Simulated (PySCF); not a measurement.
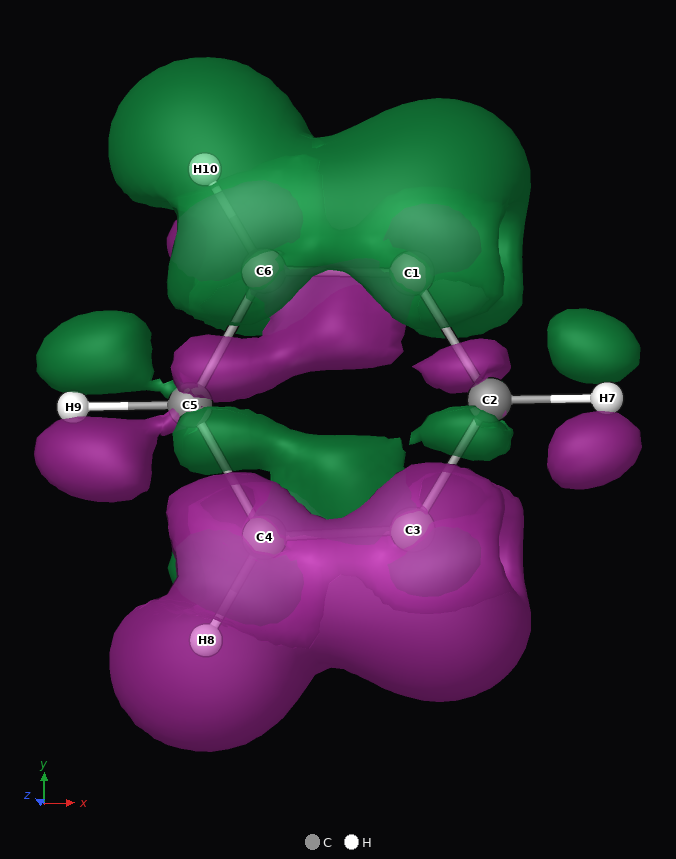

Figure. C6H4, triplet, SMILES `[c]1c[c]ccc1`. Change of the electron density in a uniform field of 0.10 V/Å, surfaces at ±0.0006 e/Å³ (green: gain, purple: loss).

Computed with PySCF, PBE/aug-cc-pVDZ, geometry: GFN2-xTB. No frequency check shows the geometry to be a minimum. The stability of the open-shell solution wasn't checked. GFN2-xTB doesn't know the spin state, so this open-shell geometry is rough.

> Along which Cartesian direction does the field point?

Along −y: electrons gather on the +y side, against the field.

> What dipole is induced, and what polarisability does it imply?

The induced dipole is 0.39 D (along the field); α along this axis, from the fields in both directions, is 77 bohr³ (11.3 Å³).

> Which atoms gain and lose the most charge?

Electrons gather most on C1 (Hirshfeld charge changes by −0.008 e) and leave C3 most (+0.007 e); 0.029 electrons are displaced in all.

The PySCF run behind this (10 atoms in its input) took 2.2 min of wall time on one thread of Arm Neoverse V1. The host was shared with other jobs.
